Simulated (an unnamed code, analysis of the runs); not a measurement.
# Conductance against length: (CH2)2 chain with nitrile ends, between Ag (111) faces with adatoms, and longer members, part 5 of 5

Aim: the decay constant of the conductance with molecular length.

unnamed code; DFT PBE, plane waves, PAW; relaxation of a junction, electrodes held but for their tips (the session's first sound run).

So far, conductance of the junction (G₀): step 3 (transmission between the leads, 57 atoms, molecule alkane …) 0.00135; step 6 (63 atoms, molecule alkane C4, nitrile ends, units 4) 1.1e-4; step 9 (69 atoms, molecule alkane C6, nitrile ends, units 6) 3.7e-5.

**12. Transmission, 75 atoms, molecule alkane C8, nitrile ends, units 8**

This step: DFT PBE, plane waves, PAW; transmission of a junction between electrodes (unnamed code).

The transmission is computed for this geometry in the same way.

input.yaml

```yaml
crystal:
  lattice:
    - [8.8034794258, 0.0, 0.0]
    - [4.4017397129, 7.6240368244, 0.0]
    - [0.0, 0.0, 31.4148808635]
  atoms:
    - { symbol: Ag, position: [0.833333333, 0.833333333, 0.0] }
    - { symbol: Ag, position: [0.833333333, 0.166666667, 0.0] }
    - { symbol: Ag, position: [0.833333333, 0.5, 0.0] }
    - { symbol: Ag, position: [0.166666667, 0.833333333, 0.0] }
    - { symbol: Ag, position: [0.166666667, 0.166666667, 0.0] }
    - { symbol: Ag, position: [0.166666667, 0.5, 0.0] }
    - { symbol: Ag, position: [0.5, 0.833333333, 0.0] }
    - { symbol: Ag, position: [0.5, 0.166666667, 0.0] }
    - { symbol: Ag, position: [0.5, 0.5, 0.0] }
    - { symbol: Ag, position: [0.944444444, 0.944444444, 0.076269702] }
    - { symbol: Ag, position: [0.944444444, 0.277777778, 0.076269702] }
    - { symbol: Ag, position: [0.944444444, 0.611111111, 0.076269702] }
    - { symbol: Ag, position: [0.277777778, 0.944444444, 0.076269702] }
    - { symbol: Ag, position: [0.277777778, 0.277777778, 0.076269702] }
    - { symbol: Ag, position: [0.277777778, 0.611111111, 0.076269702] }
    - { symbol: Ag, position: [0.611111111, 0.944444444, 0.076269702] }
    - { symbol: Ag, position: [0.611111111, 0.277777778, 0.076269702] }
    - { symbol: Ag, position: [0.611111111, 0.611111111, 0.076269702] }
    - { symbol: Ag, position: [0.055555556, 0.055555556, 0.152539405] }
    - { symbol: Ag, position: [0.055555556, 0.388888889, 0.152539405] }
    - { symbol: Ag, position: [0.055555556, 0.722222222, 0.152539405] }
    - { symbol: Ag, position: [0.388888889, 0.055555556, 0.152539405] }
    - { symbol: Ag, position: [0.388888889, 0.388888889, 0.152539405] }
    - { symbol: Ag, position: [0.388888889, 0.722222222, 0.152539405] }
    - { symbol: Ag, position: [0.722222222, 0.055555556, 0.152539405] }
    - { symbol: Ag, position: [0.722222222, 0.388888889, 0.152539405] }
    - { symbol: Ag, position: [0.722222222, 0.722222222, 0.152539405] }
    - { symbol: Ag, position: [0.5000319427, 0.5004828626, 0.2225542195] }
    - { symbol: "N", position: [0.4886653334, 0.5003983872, 0.2940624214] }
    - { symbol: C, position: [0.4505449053, 0.4852029154, 0.3285426569] }
    - { symbol: C, position: [0.4081382215, 0.4665432058, 0.3722852946] }
    - { symbol: C, position: [0.535724504, 0.4763543385, 0.4042763367] }
    - { symbol: C, position: [0.4924457532, 0.4586628015, 0.4504886327] }
    - { symbol: C, position: [0.62037121, 0.4680030202, 0.4819019208] }
    - { symbol: C, position: [0.5831807196, 0.4487836696, 0.5285775135] }
    - { symbol: C, position: [0.714493226, 0.4570124599, 0.5591409805] }
    - { symbol: C, position: [0.6928705047, 0.4236210395, 0.6059980866] }
    - { symbol: C, position: [0.5228121237, 0.5708246681, 0.6261254686] }
    - { symbol: C, position: [0.5039324788, 0.5354013168, 0.6704517158] }
    - { symbol: "N", position: [0.4929484027, 0.5040432755, 0.7058465007] }
    - { symbol: H, position: [0.2722584065, 0.5702844284, 0.3787429332] }
    - { symbol: H, position: [0.4108923192, 0.3404591674, 0.3751703495] }
    - { symbol: H, position: [0.6700098496, 0.3724542813, 0.3966415625] }
    - { symbol: H, position: [0.5329843693, 0.6016733138, 0.3998283929] }
    - { symbol: H, position: [0.3574866531, 0.5628391779, 0.4579095195] }
    - { symbol: H, position: [0.4943365479, 0.3332907268, 0.4546792113] }
    - { symbol: H, position: [0.7551197375, 0.3647749014, 0.4739661154] }
    - { symbol: H, position: [0.6177624676, 0.5936779472, 0.4776083611] }
    - { symbol: H, position: [0.5865229623, 0.3227819337, 0.5329851238] }
    - { symbol: H, position: [0.4483673055, 0.5519284115, 0.5364045666] }
    - { symbol: H, position: [0.7073635002, 0.5852686654, 0.5559872224] }
    - { symbol: H, position: [0.8481182549, 0.3584906753, 0.5491598287] }
    - { symbol: H, position: [0.6944450932, 0.2983874608, 0.6092658106] }
    - { symbol: H, position: [0.8046742421, 0.4103963578, 0.6245515045] }
    - { symbol: H, position: [0.5209743791, 0.696847112, 0.6245755897] }
    - { symbol: H, position: [0.4064196702, 0.5887672198, 0.6087102766] }
    - { symbol: Ag, position: [0.4990020464, 0.4994275092, 0.7774405255] }
    - { symbol: Ag, position: [0.277777778, 0.277777778, 0.847460595] }
    - { symbol: Ag, position: [0.277777778, 0.611111111, 0.847460595] }
    - { symbol: Ag, position: [0.277777778, 0.944444444, 0.847460595] }
    - { symbol: Ag, position: [0.611111111, 0.277777778, 0.847460595] }
    - { symbol: Ag, position: [0.611111111, 0.611111111, 0.847460595] }
    - { symbol: Ag, position: [0.611111111, 0.944444444, 0.847460595] }
    - { symbol: Ag, position: [0.944444444, 0.277777778, 0.847460595] }
    - { symbol: Ag, position: [0.944444444, 0.611111111, 0.847460595] }
    - { symbol: Ag, position: [0.944444444, 0.944444444, 0.847460595] }
    - { symbol: Ag, position: [0.388888889, 0.388888889, 0.923730298] }
    - { symbol: Ag, position: [0.388888889, 0.722222222, 0.923730298] }
    - { symbol: Ag, position: [0.388888889, 0.055555556, 0.923730298] }
    - { symbol: Ag, position: [0.722222222, 0.388888889, 0.923730298] }
    - { symbol: Ag, position: [0.722222222, 0.722222222, 0.923730298] }
    - { symbol: Ag, position: [0.722222222, 0.055555556, 0.923730298] }
    - { symbol: Ag, position: [0.055555556, 0.388888889, 0.923730298] }
    - { symbol: Ag, position: [0.055555556, 0.722222222, 0.923730298] }
    - { symbol: Ag, position: [0.055555556, 0.055555556, 0.923730298] }
kpoints:
  mp_grid: { grid: [4, 4, 1] }
scf:
  occupations: { method: fermi_dirac, width: 0.1 }
hamiltonian:
  xc: pbe
output:
  transmission: { leads: [[66, 8]], e_range: [-0.7, 0.7], de: 0.035, kmesh: [4, 4] }
  dos: { projected: true, e_range: [-5, 4] }
  write_potential: true
  write_density: true
  volumetric_format: npy
```

Command:

```bash
$ dft run input.yaml --threads 16 --pin off --max-ram 61440MiB --backend cuda --events-out ev --progress --plain --runs-dir out --max-vram 78GiB
```

Numbers of over 12 decimals in the logs are rounded to 6 here.

Log:

```text
[...]
Crystal: 75 atoms, lattice volume = 2108.506 Å³
Basis set: ecut = 420 eV, 41259 PW (Γ)
Bands: 576, of which v1, the nominal top of the filled ones, is band 480 counted from 1 (479 counted from 0)
Symmetry: 1 space group operations
[...]
k-points: 10 of 16 (time reversal used)
[...]
transmission: 360 of 400 steps passed
[...]
SCF converged after 16 iterations
[...]
--- Transmission ---
  basis      : 583 plane waves across, 40 finite elements along
  points     : 10, standing for a mesh of 4 x 4
  on the GPU : 10 of these points
[...]
filled         : 32.2 meV under the level at which it is neutral
    channels       : 7.687500e0 a spin
[...]
junction   : crystal 0 to crystal 0, 0.50 to 29.52 Å
    transmission   : 3.758161e-6 a spin
[...]
resistance     : 1.6629e3 Ω µm² beyond half of each lead's own
```

Run time: 2.8 min. Hardware: 1 × NVIDIA GB200 with 16 threads of Arm Neoverse V2, shared host; peak memory 17 GiB; 23 min of CPU time.

Transmission, one spin against energy, zero at the Fermi level:

| energy (eV) | transmission, one spin |
| --- | --- |
| -0.700 | 3.1e-8 |
| -0.595 | 4.5e-8 |
| -0.490 | 7.4e-8 |
| -0.385 | 1.5e-7 |
| -0.315 | 2.7e-7 |
| -0.210 | 9.7e-7 |
| -0.105 | 1.2e-6 |
| 0.000 | 3.8e-6 |
| 0.105 | 1.8e-5 |
| 0.210 | 1.6e-4 |
| 0.315 | 0.00138 |
| 0.385 | 0.0114 |
| 0.490 | 0.00221 |
| 0.525 | 0.0491 |
| 0.595 | 0.145 |
| 0.700 | 0.00421 |

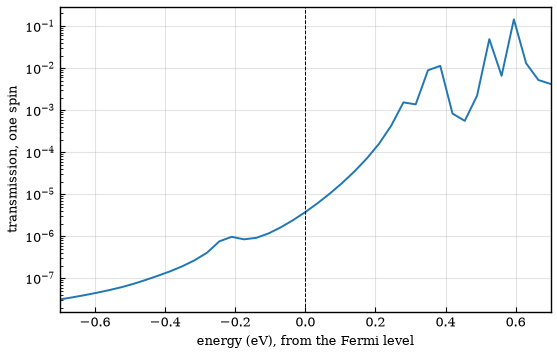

Transmission, one spin against energy.

The conductance is 5.2e-6 G₀. The conductance is 0.14 times that of the last run that gave one. This chain holds gauche bonds, so it is not the stretched conformer. The lead's Hamiltonian steps by 70.0 meV, which the program calls too much for a lead. The largest term of the program's error estimate is over 1000 %, from band edges of the leads and from resonances.

**13. Side by side**

Times are for 1 × NVIDIA GB200 with 16 threads of Arm Neoverse V2, shared host. The series side by side:

| no. | molecule | units | transmission at the Fermi level (a spin, zone mean) | potential step in the lower lead (meV) | junction conductance (S/m²) | conductance of the junction (G₀) | resistance-area product beyond the leads (Ω um²) | time | memory (GiB) |
| --- | --- | --- | --- | --- | --- | --- | --- | --- | --- |
| 1 | alkane C2, nitrile ends | 2 | 0.001307 | 69.9 | 1.56e11 | 0.001354 | 6.398 | 2.8 min | 16 |
| 2 | alkane C4, nitrile ends | 4 | 1.05e-4 | 69.7 | 1.29e10 | 1.12e-4 | 77.46 | 2.9 min | 16 |
| 3 | alkane C6, nitrile ends | 6 | 3.48e-5 | 69.7 | 4.26e9 | 3.69e-5 | 235.0 | 3.4 min | 16 |
| 4 | alkane C8, nitrile ends | 8 | 3.76e-6 | 70 | 6.01e8 | 5.21e-6 | 1663 | 2.8 min | 17 |

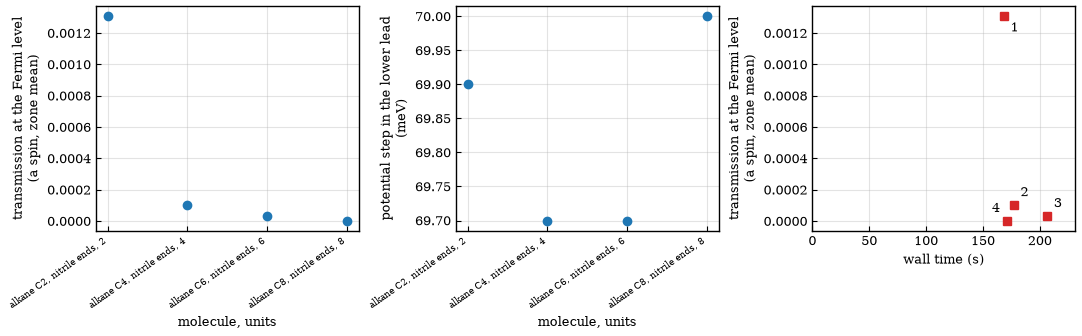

The series as plots; the last panel sets the first result against cost, with the runs numbered as in the table.

The runs together. Table of transmission by energy, zero at the Fermi level:

| energy (eV) | alkane C2, nitrile ends, 2 | alkane C4, nitrile ends, 4 | alkane C6, nitrile ends, 6 | alkane C8, nitrile ends, 8 |
| --- | --- | --- | --- | --- |
| -0.595 | 1.8e-4 | 8.2e-6 | 3.5e-6 | 4.5e-8 |
| -0.385 | 3.7e-4 | 1.9e-5 | 7.1e-6 | 1.5e-7 |
| -0.210 | 7.7e-4 | 5.1e-5 | 1.4e-5 | 9.7e-7 |
| 0.000 | 0.00131 | 1.1e-4 | 3.5e-5 | 3.8e-6 |
| 0.210 | 0.00374 | 5.4e-4 | 2.3e-4 | 1.6e-4 |
| 0.385 | 0.00632 | 5.2e-4 | 7.8e-4 | 0.0114 |
| 0.595 | 0.0590 | 0.00488 | 0.0157 | 0.145 |

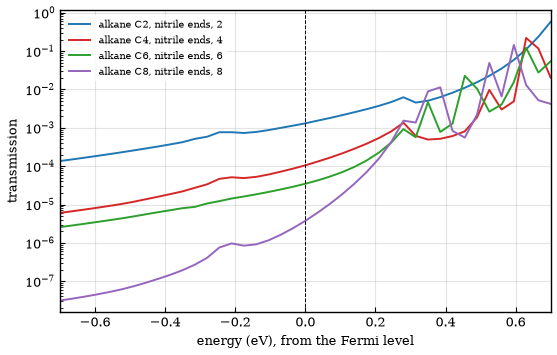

Transmission, plotted against energy.

**14. Conductance and thermopower from T(E), 75 atoms**

This step: Landauer integrals over the computed T(E), interpolated linearly between its energies (analysis of the runs above).

T(E) held rigid; rough near sharp steps of T(E). Table of conductance at 300 K by shift of the leads' level:

| shift of the leads' level (eV) | conductance at 300 K (G₀) |
| --- | --- |
| 0.100 | 3.1e-5 |
| 0.150 | 9.5e-5 |
| 0.200 | 3.2e-4 |
| 0.250 | 0.00106 |
| 0.300 | 0.00292 |
| 0.350 | 0.00597 |

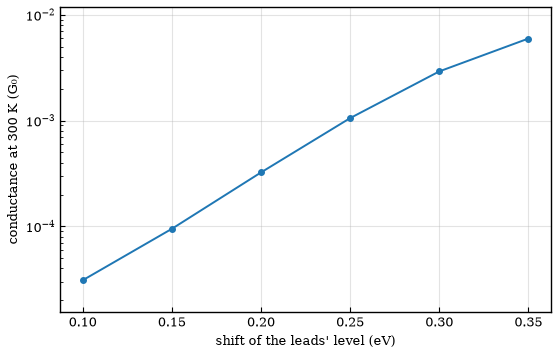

Conductance at 300 K, plotted against shift of the leads' level.

The thermopower is -136 μV/K. The Lorenz ratio is 1.86, where the Wiedemann-Franz law gives 1. These values rest on a semilocal level alignment and on the mesh across the current.

**15. What came out**

* conductance, (CH2)2 chain with nitrile ends: 0.00135 G₀ (one error term of 122 %, so a rough value at best)
* thermopower, (CH2)2 chain with nitrile ends: -32.2 μV/K (rough, as the conductance is)
* conductance, (CH2)4 chain with nitrile ends: 1.1e-4 G₀ (one error term of 583 %, so a rough value at best)
* thermopower, (CH2)4 chain with nitrile ends: -47.8 μV/K (rough, as the conductance is)
* conductance, (CH2)6 chain with nitrile ends: 3.7e-5 G₀ (one error term of 1771 %, so a rough value at best)
* thermopower, (CH2)6 chain with nitrile ends: -46.6 μV/K (rough, as the conductance is)
* conductance, (CH2)8 chain with nitrile ends: 5.2e-6 G₀ (one error term of 14674 %, so a rough value at best)
* thermopower, (CH2)8 chain with nitrile ends: -136 μV/K (rough, as the conductance is)

Semilocal functionals put a molecule's frontier levels too near the Fermi level, so conductances off resonance usually come out too high. The mesh of 4 × 4 points across the current is coarse: where the lead's channel count steps, T(E) can show bumps that belong to the mesh. Transport is coherent and elastic here: the atoms are frozen, so scattering by vibrations plays no part. The (CH2)8 chain with nitrile ends is not all-trans: 1 backbone bond is gauche, so it is another conformer than a stretched chain, and no decay constant is fitted. In 4 runs the program finds the step of the lead's Hamiltonian too large, so longer leads may change the transmission. One term of the program's error estimate for a conductance, of a junction or of the perfect wire, exceeds 1000 % in this session. A cell with an odd number of electrons ran without spin; a level of the scatterer near the Fermi level could split if spin were allowed.

[Logs are printed without paths, hosts, clocks, repeated set-up lines and the standing remarks that a program may print on its own settings, such as how far it seeks lower states.]

[Hosts, paths, dates, database ids (printed as entryN), source tags and the programs' standing remarks are cut or masked in the printed files.]
